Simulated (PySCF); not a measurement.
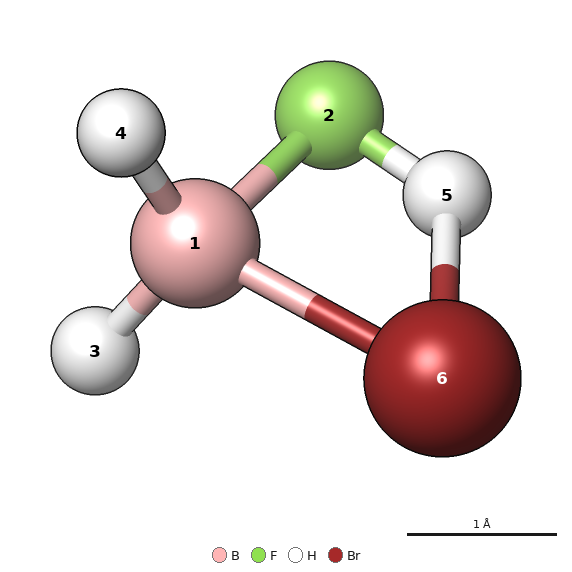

Figure made from data computed with PySCF.

Orthographic view with a scale bar. Geometry: start.

Give an XYZ file in the frame of the picture: x to the right, y up, z towards the viewer, origin at the mean of the atomic positions.

```xyz
6
BBrFH3
B   -0.51  -0.05   0.12
F    0.39   0.81  -0.89
H   -1.19  -0.77  -0.52
H   -1.01   0.69   0.88
H    1.18   0.28  -0.43
Br   1.15  -0.96   0.86
```

Run time: a run of the PBE0-D4/def2-SVP calculation behind this (6 atoms in its input) took 38 s of wall time on 4 threads of Arm Neoverse V1. The host was shared, so the time is rough.
